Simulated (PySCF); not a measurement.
# NMR shielding calculation, with input and output: C$_{4}$H$_{6}$O$_{3}$S

The run: NMR shielding calculation of C$_{4}$H$_{6}$O$_{3}$S. Method and program: GIAO PBE0/pcSseg-1 NMR shielding, non-relativistic, gas phase (PySCF 2.14.0).

The geometry comes from this level: GFN2-xTB, coordinate held. Figures and captions count atoms from 1; the log counts them from 0 in places.

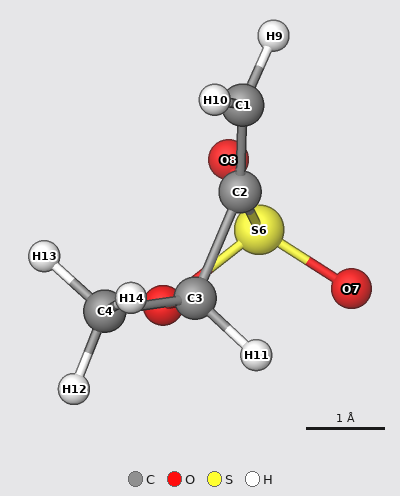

Fig. 1: The structure (ball-and-stick view, seen at a tilt; atoms are numbered from 1 in the order of the input). Bond lengths as drawn: C–C 1.31 to 1.52 Å, C–H 1.08 to 1.10 Å, C–O 1.44 Å, C–S 1.81 Å and O–S 1.42 to 1.65 Å.

Key numbers:

```json
{"quantity": "outcome", "value": "converged"}
{"quantity": "total energy", "value": "−779.157892 hartree"}
{"quantity": "HOMO", "value": "−8.80 eV"}
{"quantity": "LUMO", "value": "−1.19 eV"}
{"quantity": "dipole moment", "value": "5.43 D"}
{"quantity": "isotropic shielding, C", "value": "9.6 to 168.8 ppm"}
{"quantity": "isotropic shielding, O", "value": "59.6 to 97.9 ppm"}
{"quantity": "isotropic shielding, S", "value": "165.4 ppm"}
{"quantity": "isotropic shielding, H", "value": "26.0 to 30.4 ppm"}
{"quantity": "hardware", "value": "1 CPU thread, shared host"}
{"quantity": "wall time", "value": "25 s"}
{"quantity": "peak memory", "value": "0.78 GiB"}
```

Input file:
```
{"job": {"kind": "nmr", "xc": "PBE0", "basis": "pcSseg-1", "every": 1, "pop": false}, "charge": 0, "multiplicity": 1}
C      1.430708     1.196379    -0.435165
C      0.758124     0.222814     0.121708
C     -0.669916    -0.144960     0.391049
C     -1.730098     0.532256    -0.457218
O     -0.509547    -1.527816     0.041183
S      1.071712    -1.516239     0.529191
O      1.161877    -1.732201     1.935468
O      1.911618    -2.271492    -0.337129
H      2.489546     1.106599    -0.607928
H      0.961026     2.120869    -0.735735
H     -0.894097    -0.066300     1.461493
H     -2.701818     0.096164    -0.245936
H     -1.503198     0.390645    -1.510156
H     -1.753459     1.593960    -0.228121
```

The first line tells a small driver script what to run in PySCF; the rest is the geometry in Å.

Run as:
```bash
OMP_NUM_THREADS=1 python <driver script> task.json out
```

Output:
```
coarse grid: 12952 points
cycle   1  E = -778.8103267497  dE =  2.146e+00  |g| = 1.212e+00  |ddm| = 3.827e+00
cycle   2  E = -778.1949688365  dE =  6.154e-01  |g| = 2.212e+00  |ddm| = 2.782e+00
cycle   3  E = -779.0618094977  dE = -8.668e-01  |g| = 2.418e-01  |ddm| = 2.032e+00
cycle   4  E = -779.0728023168  dE = -1.099e-02  |g| = 1.116e-01  |ddm| = 2.979e-01
cycle   5  E = -779.0750312314  dE = -2.229e-03  |g| = 3.344e-02  |ddm| = 1.007e-01
cycle   6  E = -779.0752744092  dE = -2.432e-04  |g| = 7.637e-03  |ddm| = 3.728e-02
cycle   7  E = -779.0752851568  dE = -1.075e-05  |g| = 2.637e-03  |ddm| = 8.408e-03
cycle   8  E = -779.0752864620  dE = -1.305e-06  |g| = 9.087e-04  |ddm| = 2.252e-03
final grid: 122440 points
cycle   9  E = -779.1578578574  dE = -2.202e-05  |g| = 1.304e-02  |ddm| = 2.972e-02
cycle  10  E = -779.1578144937  dE =  4.336e-05  |g| = 1.968e-02  |ddm| = 2.931e-02
cycle  11  E = -779.1578910118  dE = -7.652e-05  |g| = 2.234e-03  |ddm| = 1.889e-02
cycle  12  E = -779.1578919493  dE = -9.375e-07  |g| = 4.374e-04  |ddm| = 2.095e-03
cycle  13  E = -779.1578919821  dE = -3.280e-08  |g| = 2.202e-04  |ddm| = 5.140e-04
cycle  14  E = -779.1578919913  dE = -9.190e-09  |g| = 4.197e-05  |ddm| = 2.074e-04
cycle  15  E = -779.1578919916  dE = -2.610e-10  |g| = 2.048e-05  |ddm| = 4.390e-05
```

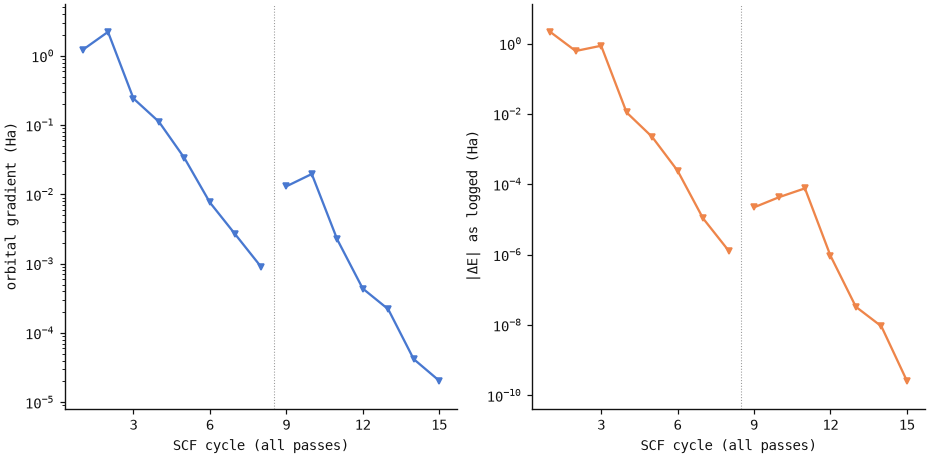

Fig. 2: Convergence of the self-consistent field: orbital gradient and size of the energy change against the SCF cycle. The dotted line marks the change from a coarse to the final integration grid. The first 8 cycles use a coarse grid, the final grid takes over at cycle 9, and the field converges after 15 cycles in all.

```
converged SCF energy = -779.1578919916

GIAO shielding tensors (ppm)
atom      isotropic    diamagn.    paramagn.     s11        s22        s33       span
  0 C       79.106     255.471    -176.365    -18.988     78.403    177.903    196.891
  1 C        9.625     268.621    -258.996    -66.976     33.117     62.733    129.710
  2 C      115.016     251.628    -136.612     86.580    115.087    143.380     56.800
  3 C      168.774     247.722     -78.948    154.259    164.998    187.066     32.807
  4 O       61.518     406.162    -344.644    -95.614     26.568    253.601    349.215
  5 S      165.415    1050.949    -885.535     26.711    112.387    357.146    330.435
  6 O       97.933     398.494    -300.561     55.783     97.131    140.887     85.104
  7 O       59.556     397.143    -337.587      7.480     82.653     88.535     81.055
  8 H       25.977      29.626      -3.649     23.557     24.504     29.870      6.313
  9 H       26.092      31.544      -5.453     23.937     24.637     29.701      5.764
 10 H       26.741      32.048      -5.307     22.438     27.733     30.053      7.616
 11 H       29.754      28.757       0.997     25.402     27.454     36.406     11.004
 12 H       30.434      30.826      -0.392     26.756     28.679     35.867      9.111
 13 H       30.289      30.378      -0.089     26.267     28.032     36.567     10.300
```

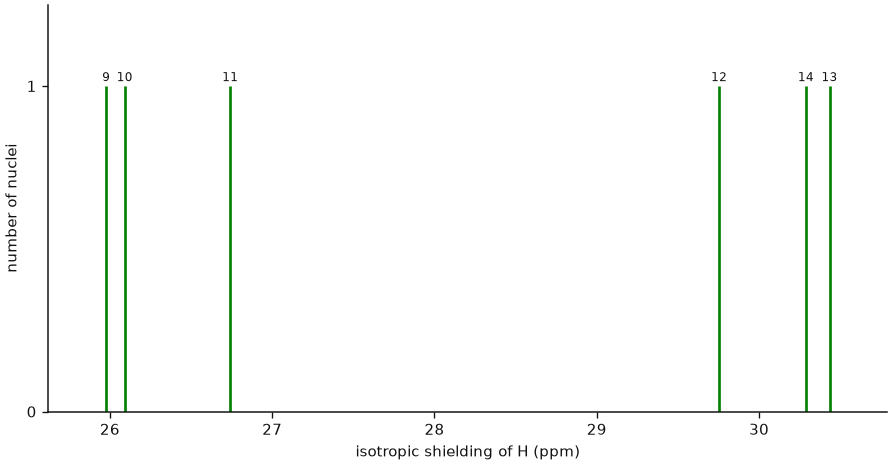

Fig. 3: Isotropic shieldings of the hydrogen nuclei in this fixed geometry, labelled by atom number; shielding grows to the right, so chemical shift grows to the left. The least shielded is H9 (26.0 ppm), the most shielded H13 (30.4 ppm).

Hardware: one thread of Intel Xeon Platinum 8488C. The machine was shared with other jobs.
